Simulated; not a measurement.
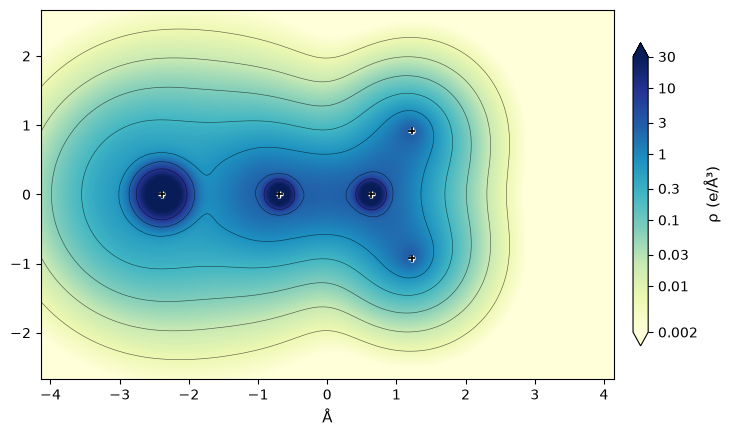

The electron density on a plane through atoms (crosses mark nuclei in the plane).

The calculation used an electronic-structure code, isolated molecule in a Gaussian basis; Kohn-Sham density functional theory, functional PBE0.

Candidates:
A. C2BCl (SMILES ClC1=[B-]=[C]1) (charge −1, doublet)
B. CCuO (SMILES O=[C+][Cu]) (charge +1)
C. C2H2Si (SMILES C=C=[Si])

Q: Which system is this?

A: Candidate C: C2H2Si on the molecular plane, which holds C, Si and H. C–C (1.33 Å): the density is about 2.4 e/Å³ at the midpoint. C–Si (1.70 Å): ρ at the midpoint is about 1.1 e/Å³.

Time and hardware: 3 timed runs behind this (inputs of 3 to 5 atoms) needed 3 to 11 s of wall time each, on one thread of Arm Neoverse V1 or Arm Neoverse V2. The hosts were shared, so the times are rough. The program was a development build.
